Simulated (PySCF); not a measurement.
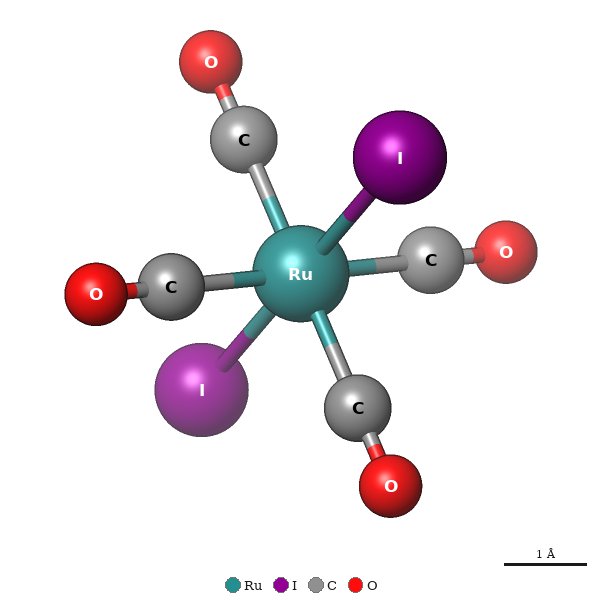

Distant atoms are faded towards the background colour. Charge 0, singlet. The geometry was computed by an optimisation with PBE0-D3(BJ)/def2-SVP. No frequency run is at hand to confirm it as a minimum. Masses are those of the most abundant isotopes; constants are for the rigid equilibrium geometry.

> What kind of rotor is it, and what are its rotational constants in cm⁻¹?

A prolate symmetric top (D4h): A = 0.0213, B = C = 0.00740 cm⁻¹.

Cost: the PBE0-D3(BJ)/def2-SVP geometry optimisation behind this (11 atoms in its input) took 6.4 min of wall time on one thread of Arm Neoverse V1, with a peak memory of 1.1 GiB. The host was shared with other jobs.
